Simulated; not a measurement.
# CH4Cl2Ge: molecular dynamics

Purpose: to follow the molecule's vibrations and see whether its bonds hold. The start is relaxed first. Runs: 100 steps of 0.25 fs under a Nosé-Hoover thermostat at 1500 K; 100 steps of 0.5 fs under a Langevin thermostat at 100 K; 100 steps of 0.5 fs at constant energy, with velocities drawn for 300 K. SMILES of the start: [CH3][GeH]([Cl])[Cl].

Program: an electronic-structure code. Level of theory: RHF/def2-SVP. These are calculated values, not measurements.

## (1) The starting structure

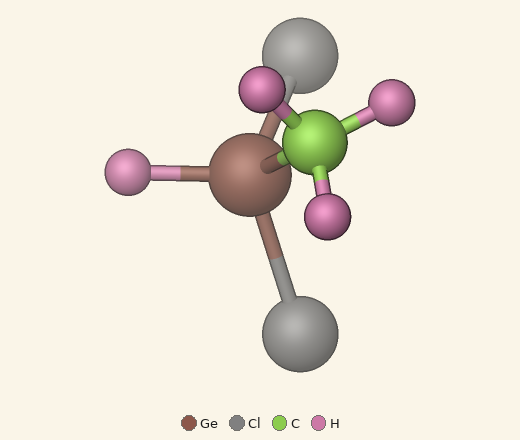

Start, viewed from a free direction; germanium brown, chlorine grey, carbon green, hydrogen pink.

Structure file:

```xyz
8

Ge    0.0000    0.0000    0.0000
Cl    0.0000    0.0000    2.2200
C     1.8483    0.0000   -0.6527
H     2.1960   -1.0463   -0.7809
H     1.8968    0.5276   -1.6281
H     2.5002    0.5187    0.0808
Cl   -1.0456    1.8115   -0.7393
H    -0.7300   -1.2648   -0.5162
```

## (2) Relaxing the start

The input, input.yaml:

```yaml
crystal:
  periodic: [false, false, false]
  atoms:
    - { symbol: Ge, position_ang: [0.0, 0.0, 0.0] }
    - { symbol: Cl, position_ang: [0.0, 0.0, 2.22] }
    - { symbol: C, position_ang: [1.8483, 0.0, -0.6527] }
    - { symbol: H, position_ang: [2.196, -1.0463, -0.7809] }
    - { symbol: H, position_ang: [1.8968, 0.5276, -1.6281] }
    - { symbol: H, position_ang: [2.5002, 0.5187, 0.0808] }
    - { symbol: Cl, position_ang: [-1.0456, 1.8115, -0.7393] }
    - { symbol: H, position_ang: [-0.73, -1.2648, -0.5162] }
basis:
  gaussian: { orbitals: def2-SVP }
hamiltonian:
  xc: hf
relax:
  f_tol: 0.02
  max_steps: 40
```

Command:

```bash
> dft run input.yaml --threads 1 --pin off --max-ram 2048MiB --backend cpu --events-out ev --progress --plain --runs-dir out
```

Log (excerpt; [...] marks lines left out):

```text
Warning: RAYON_NUM_THREADS=1 ignored (pool sized by the plan → 1); use --threads N
[...]
Functional definition: HF
[...]
1055 factors; integrals over basis functions are off by at most 3.8e-4 eV
[...]
mean field -82561.45918786 eV, -3034.0776629870 hartree, gradient 1.4e-5 eV, S^2 0.000000; 0 other end points of the search recorded, 0 dependent functions left out
[...]
reference -82561.45918786 eV, -3034.0776629870 hartree; 38, 38 occupied and 64, 64 virtual orbitals, 1055 factors
relax step   1: F+E_penalty+E_count = -82561.45918786 eV  Δ(F+E_penalty+E_count) = +0.000e0 eV  max|allowed force component| = 1.050e0 eV/Å  Δτ_max = 0.0000 Å  (34 SCF iters, accepted)
[...]
relax step   4: F+E_penalty+E_count = -82561.59789229 eV  Δ(F+E_penalty+E_count) = -3.461e-3 eV  max|allowed force component| = 2.199e-2 eV/Å  Δτ_max = 0.0298 Å  (34 SCF iters, accepted)
[...]
relax step   7: F+E_penalty+E_count = -82561.60994985 eV  Δ(F+E_penalty+E_count) = -3.837e-3 eV  max|allowed force component| = 8.767e-3 eV/Å  Δτ_max = 0.0859 Å  (32 SCF iters, accepted)
[...]
relax step  10: F+E_penalty+E_count = -82561.61061358 eV  Δ(F+E_penalty+E_count) = +5.749e-4 eV  max|allowed force component| = 6.388e-2 eV/Å  Δτ_max = 0.0479 Å  (33 SCF iters, rejected (line search))
[...]
relax step  13: F+E_penalty+E_count = -82561.61190568 eV  Δ(F+E_penalty+E_count) = -1.321e-4 eV  max|allowed force component| = 2.797e-2 eV/Å  Δτ_max = 0.0189 Å  (34 SCF iters, accepted)
[...]
relax step  14: F+E_penalty+E_count = -82561.61192739 eV  Δ(F+E_penalty+E_count) = -2.171e-5 eV  max|allowed force component| = 1.686e-2 eV/Å  Δτ_max = 0.0028 Å  (24 SCF iters, accepted)
1055 factors; integrals over basis functions are off by at most 3.3e-4 eV
mean field -82561.61192739 eV, -3034.0832760609 hartree, gradient 2.5e-5 eV, S^2 0.000000; 1 other end points of the search recorded, 0 dependent functions left out
[...]
reference -82561.61192739 eV, -3034.0832760609 hartree; 38, 38 occupied and 64, 64 virtual orbitals, 1055 factors
Total energy: -82561.61192739 eV, -3034.0832760609 hartree
Atom 0 at     0.012403    -0.024338    -0.040234 Å, force    -0.001092     0.003120     0.000586 eV/Å
Atom 1 at    -0.006803    -0.235044     2.111476 Å, force    -0.000685    -0.001128    -0.000985 eV/Å
Atom 2 at     1.848669     0.009595    -0.652687 Å, force     0.015929    -0.000729    -0.005084 eV/Å
Atom 3 at     2.343357    -0.929562    -0.400813 Å, force    -0.007126     0.015659    -0.004150 eV/Å
Atom 4 at     1.878596     0.151740    -1.733891 Å, force     0.000732    -0.002430     0.016855 eV/Å
Atom 5 at     2.380743     0.830601    -0.172134 Å, force    -0.007857    -0.012893    -0.008522 eV/Å
Atom 6 at    -0.921744     1.866864    -0.515362 Å, force     0.000393    -0.001769     0.000298 eV/Å
Atom 7 at    -0.869521    -1.123154    -0.612755 Å, force    -0.000295     0.000171     0.001002 eV/Å
Dipole moment:     0.358708    -0.324054    -0.383919 e Å
```

It took 40 s on 1 thread of Arm Neoverse V2, shared host; peak memory 0.22 GiB.

The steps of the relaxation:

```
step  energy from step 1 (eV)  largest force component (eV/Å)
   1                   0.0000                          1.0497
   2                  -0.1010                          0.4568
   3                  -0.1352                          0.1195
   4                  -0.1387                          0.0220
   5                  -0.1469                          0.0332
  6x                  -0.1235                          0.7804
   7                  -0.1508                          0.0088
  8x                  -0.1504                          0.2192
   9                  -0.1520                          0.0138
 10x                  -0.1514                          0.0639
  11                  -0.1524                          0.0112
  12                  -0.1526                          0.0309
  13                  -0.1527                          0.0280
  14                  -0.1527                          0.0169
```

Step 1 is the start. 3 steps were tried and not accepted (6, 8, 10; marked x where the table lists them).

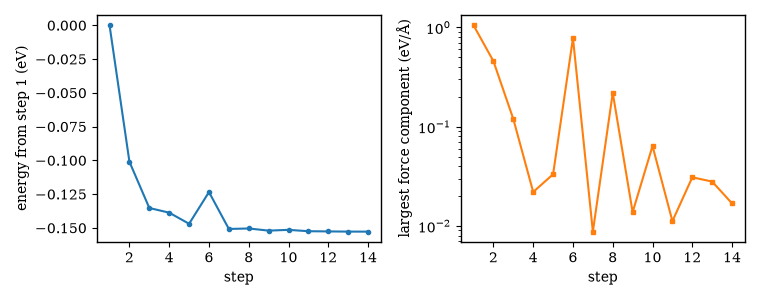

Energy and largest force along the relaxation.

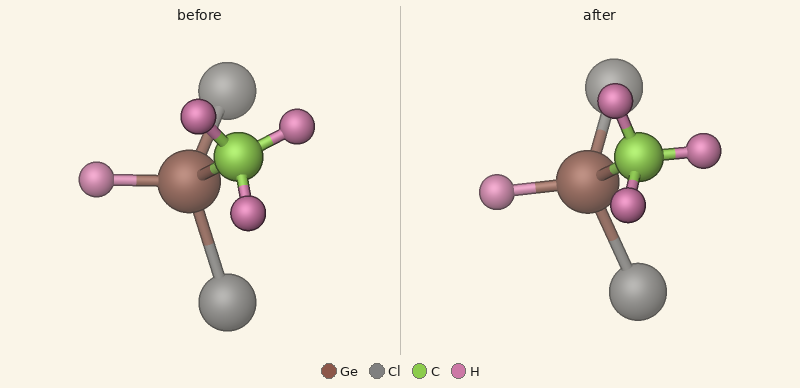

Before and after, at one scale.

After: Bond lengths: Ge1–Cl2 2.162 Å, Ge1–C3 1.936 Å, C3–H4 1.091 Å, C3–H5 1.091 Å, C3–H6 1.090 Å, Ge1–Cl7 2.162 Å, Ge1–H8 1.521 Å. Angles: Cl2–Ge1–C3 109.0°, Cl2–Ge1–Cl7 107.5°, Cl2–Ge1–H8 107.4°, C3–Ge1–Cl7 109.0°, C3–Ge1–H8 116.3°, Cl7–Ge1–H8 107.4°, Ge1–C3–H4 110.0°, Ge1–C3–H5 110.0°, Ge1–C3–H6 109.7°, H4–C3–H5 109.2°, H4–C3–H6 109.0°, H5–C3–H6 109.0°.

## (3) Run 1

100 steps of 0.25 fs under a Nosé-Hoover thermostat at 1500 K, from the relaxed start.

The input, input.yaml:

```yaml
crystal:
  periodic: [false, false, false]
  atoms:
    - { symbol: Ge, position_ang: [0.012403, -0.024338, -0.040234] }
    - { symbol: Cl, position_ang: [-0.006803, -0.235044, 2.111476] }
    - { symbol: C, position_ang: [1.848669, 0.009595, -0.652687] }
    - { symbol: H, position_ang: [2.343357, -0.929562, -0.400813] }
    - { symbol: H, position_ang: [1.878596, 0.15174, -1.733891] }
    - { symbol: H, position_ang: [2.380743, 0.830601, -0.172134] }
    - { symbol: Cl, position_ang: [-0.921744, 1.866864, -0.515362] }
    - { symbol: H, position_ang: [-0.869521, -1.123154, -0.612755] }
basis:
  gaussian: { orbitals: def2-SVP }
hamiltonian:
  xc: hf
md:
  timestep: 0.25
  n_steps: 100
  ensemble: nvt_nose_hoover
  temperature: 1500.0
  initial_velocities: maxwell_boltzmann
  seed: 683509
```

Command:

```bash
> dft run input.yaml --threads 1 --pin off --max-ram 2048MiB --backend cpu --events-out ev --progress --plain --runs-dir out
```

Log (excerpt; [...] marks lines left out):

```text
Warning: RAYON_NUM_THREADS=1 ignored (pool sized by the plan → 1); use --threads N
[...]
Functional definition: HF
[...]
1055 factors; integrals over basis functions are off by at most 3.6e-4 eV
[...]
mean field -82561.61193246 eV, -3034.0832762474 hartree, gradient 1.6e-5 eV, S^2 0.000000; 0 other end points of the search recorded, 0 dependent functions left out
[...]
reference -82561.61193246 eV, -3034.0832762474 hartree; 38, 38 occupied and 64, 64 virtual orbitals, 1055 factors
md step     0: t =     0.00 fs  T =  1500.0 K  F+E_penalty+E_count = -82561.61193246 eV  E_kin = 1.163340 eV  conserved = -82560.44859247 eV  (33 SCF iters)
[...]
md step    12: t =     3.00 fs  T =   799.7 K  F+E_penalty+E_count = -82561.06677526 eV  E_kin = 0.620184 eV  conserved = -82560.44668371 eV  (26 SCF iters)
[...]
md step    24: t =     6.00 fs  T =   952.1 K  F+E_penalty+E_count = -82561.18540386 eV  E_kin = 0.738442 eV  conserved = -82560.44763883 eV  (34 SCF iters)
[...]
md step    36: t =     9.00 fs  T =   831.0 K  F+E_penalty+E_count = -82561.08957737 eV  E_kin = 0.644480 eV  conserved = -82560.44673554 eV  (27 SCF iters)
[...]
md step    48: t =    12.00 fs  T =  1041.3 K  F+E_penalty+E_count = -82561.25122565 eV  E_kin = 0.807561 eV  conserved = -82560.44721337 eV  (34 SCF iters)
md step    49: t =    12.25 fs  T =   990.3 K  F+E_penalty+E_count = -82561.21124100 eV  E_kin = 0.768020 eV  conserved = -82560.44693268 eV  (35 SCF iters)
```

## (4) The log goes on: dynamics from the start

The log, continued (excerpt; [...] marks lines left out):

```text
md step    50: t =    12.50 fs  T =   947.8 K  F+E_penalty+E_count = -82561.17797614 eV  E_kin = 0.735095 eV  conserved = -82560.44675166 eV  (34 SCF iters)
[...]
md step    62: t =    15.50 fs  T =   914.9 K  F+E_penalty+E_count = -82561.15111054 eV  E_kin = 0.709524 eV  conserved = -82560.44754872 eV  (34 SCF iters)
[...]
md step    74: t =    18.50 fs  T =   711.6 K  F+E_penalty+E_count = -82560.99036304 eV  E_kin = 0.551925 eV  conserved = -82560.44659554 eV  (26 SCF iters)
[...]
md step    86: t =    21.50 fs  T =  1133.2 K  F+E_penalty+E_count = -82561.31536353 eV  E_kin = 0.878849 eV  conserved = -82560.44825760 eV  (34 SCF iters)
[...]
md step    98: t =    24.50 fs  T =   809.7 K  F+E_penalty+E_count = -82561.06044390 eV  E_kin = 0.627952 eV  conserved = -82560.44762107 eV  (35 SCF iters)
[...]
md step   100: t =    25.00 fs  T =   828.4 K  F+E_penalty+E_count = -82561.07438931 eV  E_kin = 0.642460 eV  conserved = -82560.44765739 eV  (35 SCF iters)
Total energy: -82561.07438931 eV, -3034.0635219010 hartree
Atom 0 at     0.080444    -0.064138    -0.027301 Å, force    -1.835201     0.648623    -1.154404 eV/Å
Atom 1 at    -0.103833    -0.163655     2.123382 Å, force     0.382628    -0.195426    -0.177930 eV/Å
Atom 2 at     1.853944    -0.014623    -0.838028 Å, force     0.850213     1.633291    -0.296779 eV/Å
Atom 3 at     1.984850    -0.985099    -1.388462 Å, force     0.138268     1.356897     0.136480 eV/Å
Atom 4 at     2.074461     1.004557    -1.413530 Å, force    -0.970492    -2.760250     0.720620 eV/Å
Atom 5 at     2.582944     0.055941    -0.026629 Å, force     0.051653    -0.464390     0.018334 eV/Å
Atom 6 at    -0.967271     1.886402    -0.474710 Å, force     0.608902    -1.011925     0.123681 eV/Å
Atom 7 at    -0.860990    -1.187242    -0.662755 Å, force     0.774028     0.793181     0.630000 eV/Å
Dipole moment:     0.538673    -0.441812    -0.301015 e Å
```

Wall time 4.3 min (1 thread of Arm Neoverse V2, shared host); peak memory 0.21 GiB.

## (5) Frames and traces

One step in 6; energies are changes from step 0:

```
time (fs)  T (K)  potential energy change (meV/atom)  conserved energy change (meV/atom)
      0.0   1500                                 0.0                                0.00
      1.5   1120                                37.0                                0.16
      3.0    800                                68.1                                0.24
      4.5    941                                54.4                                0.12
      6.0    952                                53.3                                0.12
      7.5    778                                70.3                                0.19
      9.0    831                                65.3                                0.23
     10.5   1197                                29.7                                0.02
     12.0   1041                                45.1                                0.17
     13.5    901                                58.8                                0.19
     15.0    941                                55.0                                0.12
     16.5    813                                67.6                                0.16
     18.0    686                                80.1                                0.23
     19.5    926                                56.9                                0.18
     21.0   1202                                30.3                                0.00
     22.5    863                                63.6                                0.22
     24.0    776                                72.2                                0.16
     25.0    828                                67.2                                0.12
```

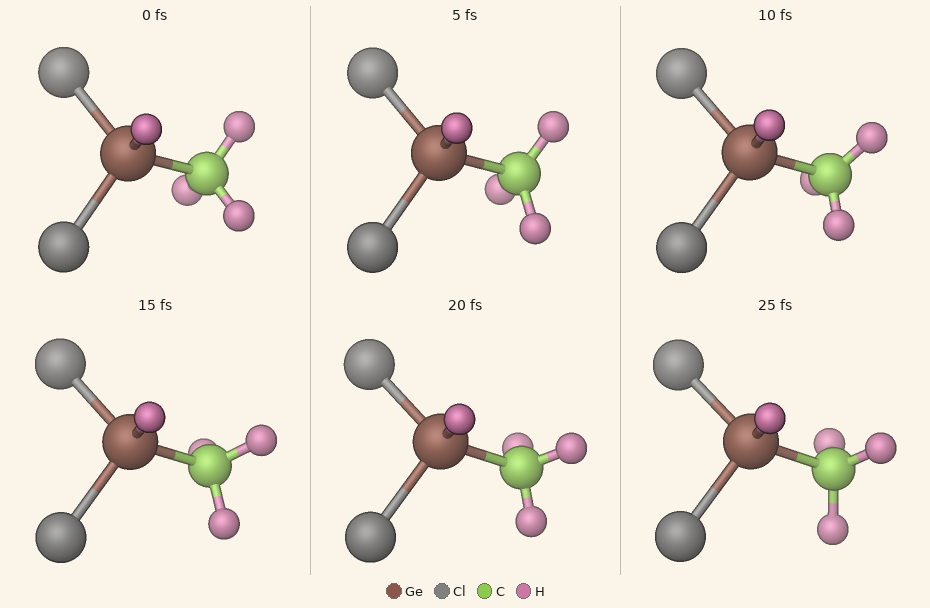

The system at six times, viewed from a chosen angle. Sticks join atoms within a bonding distance in each frame.

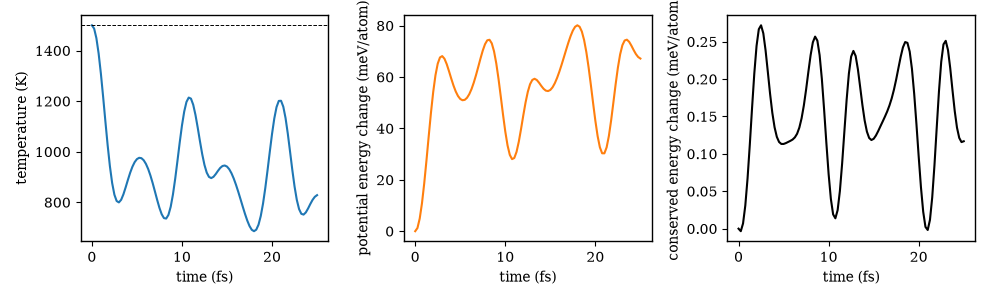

Traces against time; each panel has its own scale. The dashed line is the set temperature.

## (6) Frames from the trajectory

Extended XYZ, with forces in eV/Å:

```xyz
8
time_fs=3.0 T=800 dE=0.5452
Ge    0.022   -0.033   -0.040    0.830    1.456    0.613
Cl   -0.019   -0.226    2.113    0.006   -0.026    0.069
C     1.869    0.001   -0.659   -2.789   -2.254   -3.865
H     2.263   -1.048   -0.475    0.013    1.655   -0.717
H     1.761    0.380   -1.796    0.582   -1.687    2.471
H     2.373    0.763   -0.224    2.054    2.199    1.998
Cl   -0.931    1.876   -0.511    0.148   -0.295    0.028
H    -0.817   -1.095   -0.575   -0.844   -1.047   -0.595
8
time_fs=6.2 T=932 dE=0.4424
Ge    0.033   -0.040   -0.039    0.051    0.925    0.498
Cl   -0.033   -0.216    2.115    0.006   -0.047    0.063
C     1.873   -0.017   -0.691   -0.653    3.568    1.072
H     2.186   -1.046   -0.619    0.901   -0.039   -0.544
H     1.688    0.477   -1.662    0.699   -1.194   -0.206
H     2.501    0.816   -0.142   -1.119   -2.412   -0.706
Cl   -0.940    1.885   -0.506    0.317   -0.611    0.042
H    -0.827   -1.149   -0.583   -0.201   -0.190   -0.218
8
time_fs=9.5 T=964 dE=0.4190
Ge    0.043   -0.046   -0.037   -0.950   -0.111    0.099
Cl   -0.046   -0.207    2.117    0.034   -0.054    0.015
C     1.871   -0.014   -0.713    0.004    0.671    3.776
H     2.190   -1.034   -0.818    0.620   -0.238   -0.223
H     1.672    0.485   -1.575    0.085    1.140   -3.393
H     2.548    0.677   -0.105   -0.887   -1.454   -0.645
Cl   -0.949    1.892   -0.502    0.473   -0.868    0.065
H    -0.858   -1.221   -0.612    0.620    0.913    0.306
8
time_fs=12.5 T=948 dE=0.4340
Ge    0.052   -0.052   -0.035   -1.084    0.009   -0.091
Cl   -0.058   -0.198    2.119    0.106   -0.060   -0.034
C     1.866   -0.004   -0.714   -2.669   -2.185   -4.749
H     2.243   -1.034   -1.017   -0.640    1.240    0.646
H     1.682    0.550   -1.718    0.906   -0.656    1.840
H     2.539    0.439   -0.104    2.303    1.878    2.002
Cl   -0.956    1.896   -0.497    0.571   -1.032    0.107
H    -0.838   -1.216   -0.616    0.508    0.806    0.279
8
time_fs=15.5 T=915 dE=0.4608
Ge    0.060   -0.058   -0.033   -0.541    1.218    0.226
Cl   -0.070   -0.189    2.120    0.204   -0.081   -0.108
C     1.848   -0.006   -0.740    1.704    0.269   -1.779
H     2.250   -0.949   -1.167   -0.783   -0.084    0.781
H     1.760    0.577   -1.743    0.521   -0.143    2.270
H     2.653    0.309    0.002   -1.294    0.324   -1.280
Cl   -0.961    1.898   -0.492    0.644   -1.121    0.131
H    -0.781   -1.149   -0.600   -0.455   -0.382   -0.240
8
time_fs=18.8 T=746 dE=0.5951
Ge    0.068   -0.062   -0.031   -0.262    1.979    0.192
Cl   -0.082   -0.180    2.122    0.295   -0.122   -0.183
C     1.840   -0.008   -0.780    2.420   -0.348    3.596
H     2.191   -0.879   -1.264   -0.172   -1.942   -0.007
H     1.891    0.620   -1.595   -0.035    2.571   -1.484
H     2.681    0.214    0.022   -2.008   -0.008   -1.801
Cl   -0.965    1.897   -0.487    0.676   -1.133    0.139
H    -0.763   -1.113   -0.606   -0.915   -0.998   -0.452
8
time_fs=22.0 T=1001 dE=0.4007
Ge    0.075   -0.064   -0.029   -1.391    1.021   -0.778
Cl   -0.094   -0.171    2.123    0.347   -0.167   -0.191
C     1.849   -0.011   -0.802   -1.155   -0.131   -3.519
H     2.102   -0.955   -1.347   -0.483    0.724    0.481
H     2.017    0.847   -1.516   -0.743   -0.955    0.692
H     2.554    0.123   -0.093    2.547    0.340    2.864
Cl   -0.967    1.893   -0.481    0.650   -1.092    0.144
H    -0.820   -1.159   -0.647    0.228    0.261    0.307
8
time_fs=25.0 T=828 dE=0.5375
Ge    0.080   -0.064   -0.027   -1.835    0.649   -1.154
Cl   -0.104   -0.164    2.123    0.383   -0.195   -0.178
C     1.854   -0.015   -0.838    0.850    1.633   -0.297
H     1.985   -0.985   -1.389    0.138    1.357    0.137
H     2.075    1.005   -1.413   -0.971   -2.760    0.721
H     2.583    0.056   -0.027    0.052   -0.464    0.018
Cl   -0.967    1.886   -0.475    0.609   -1.012    0.124
H    -0.861   -1.187   -0.663    0.774    0.793    0.630
```

Reading of run 1. Against a set 1500 K the second half averages 889 K with a spread of 139 K; 61 meV/atom has gone into potential energy, and a thermostat that acts over some 100 fs has not made it up in 25 fs. The conserved energy strays from its start by at most 0.27 meV/atom, 0.3 % of the mean kinetic energy, which is good for a step of 0.25 fs. The bonds all hold.

## (7) Run 2

100 steps of 0.5 fs under a Langevin thermostat at 100 K, starting from the last frame of an earlier run, with new velocities.

The input, input.yaml:

```yaml
crystal:
  periodic: [false, false, false]
  atoms:
    - { symbol: Ge, position_ang: [0.080444, -0.064138, -0.027301] }
    - { symbol: Cl, position_ang: [-0.103833, -0.163655, 2.123382] }
    - { symbol: C, position_ang: [1.853944, -0.014623, -0.838028] }
    - { symbol: H, position_ang: [1.98485, -0.985099, -1.388462] }
    - { symbol: H, position_ang: [2.074461, 1.004557, -1.41353] }
    - { symbol: H, position_ang: [2.582944, 0.055941, -0.026629] }
    - { symbol: Cl, position_ang: [-0.967271, 1.886402, -0.47471] }
    - { symbol: H, position_ang: [-0.86099, -1.187242, -0.662755] }
basis:
  gaussian: { orbitals: def2-SVP }
hamiltonian:
  xc: hf
md:
  timestep: 0.5
  n_steps: 100
  ensemble: nvt_langevin
  temperature: 100.0
  initial_velocities: maxwell_boltzmann
  seed: 477107
  friction: 0.01
```

Command:

```bash
> dft run input.yaml --threads 1 --pin off --max-ram 2048MiB --backend cpu --events-out ev --progress --plain --runs-dir out
```

Log (excerpt; [...] marks lines left out):

```text
Warning: RAYON_NUM_THREADS=1 ignored (pool sized by the plan → 1); use --threads N
[...]
Functional definition: HF
[...]
1059 factors; integrals over basis functions are off by at most 3.4e-4 eV
[...]
mean field -82561.07442207 eV, -3034.0635231050 hartree, gradient 1.2e-5 eV, S^2 0.000000; 0 other end points of the search recorded, 0 dependent functions left out
[...]
reference -82561.07442207 eV, -3034.0635231050 hartree; 38, 38 occupied and 64, 64 virtual orbitals, 1059 factors
md step     0: t =     0.00 fs  T =    87.5 K  F+E_penalty+E_count = -82561.07442207 eV  E_kin = 0.090482 eV  (33 SCF iters)
[...]
md step    12: t =     6.00 fs  T =   264.5 K  F+E_penalty+E_count = -82561.30686380 eV  E_kin = 0.273519 eV  (34 SCF iters)
[...]
md step    24: t =    12.00 fs  T =   195.3 K  F+E_penalty+E_count = -82561.27997086 eV  E_kin = 0.201959 eV  (34 SCF iters)
[...]
md step    36: t =    18.00 fs  T =   307.0 K  F+E_penalty+E_count = -82561.41836548 eV  E_kin = 0.317488 eV  (35 SCF iters)
[...]
md step    47: t =    23.50 fs  T =   354.7 K  F+E_penalty+E_count = -82561.45437899 eV  E_kin = 0.366778 eV  (34 SCF iters)
md step    48: t =    24.00 fs  T =   355.6 K  F+E_penalty+E_count = -82561.45282349 eV  E_kin = 0.367707 eV  (34 SCF iters)
```

## (8) More of the same log: dynamics from the last frame of an earlier run

Output, continued (excerpt; [...] marks lines left out):

```text
md step    49: t =    24.50 fs  T =   328.1 K  F+E_penalty+E_count = -82561.42394121 eV  E_kin = 0.339304 eV  (34 SCF iters)
[...]
md step    62: t =    31.00 fs  T =   138.4 K  F+E_penalty+E_count = -82561.25944530 eV  E_kin = 0.143126 eV  (25 SCF iters)
[...]
md step    75: t =    37.50 fs  T =   263.7 K  F+E_penalty+E_count = -82561.38738742 eV  E_kin = 0.272653 eV  (33 SCF iters)
[...]
md step    88: t =    44.00 fs  T =   237.9 K  F+E_penalty+E_count = -82561.41231401 eV  E_kin = 0.246054 eV  (34 SCF iters)
[...]
md step    99: t =    49.50 fs  T =   224.9 K  F+E_penalty+E_count = -82561.44377343 eV  E_kin = 0.232544 eV  (34 SCF iters)
[...]
md step   100: t =    50.00 fs  T =   196.4 K  F+E_penalty+E_count = -82561.41536883 eV  E_kin = 0.203102 eV  (34 SCF iters)
Total energy: -82561.41536883 eV, -3034.0760526672 hartree
Atom 0 at     0.047613    -0.047741    -0.051455 Å, force     0.639232    -0.111488     0.684805 eV/Å
Atom 1 at     0.030905    -0.141167     2.102931 Å, force     0.089098    -0.139001     0.348860 eV/Å
Atom 2 at     1.901277    -0.058111    -0.623318 Å, force     0.479629     1.623385    -1.733078 eV/Å
Atom 3 at     2.129579    -0.914507    -1.264329 Å, force    -0.151443    -0.055401     0.189453 eV/Å
Atom 4 at     2.127777     0.875508    -1.269393 Å, force    -0.393515    -1.505309     1.294908 eV/Å
Atom 5 at     2.561692    -0.073561     0.238949 Å, force     0.017951     0.078531     0.076539 eV/Å
Atom 6 at    -0.983337     1.756310    -0.457454 Å, force    -0.263311     0.775237    -0.441658 eV/Å
Atom 7 at    -0.821845    -1.156247    -0.505704 Å, force    -0.417640    -0.665954    -0.419829 eV/Å
Dipole moment:     0.368834    -0.302429    -0.458976 e Å
```

Run time: 4.4 min. Hardware: 1 thread of Arm Neoverse V2, shared host; peak memory 0.22 GiB.

[end of part 1 of 2]
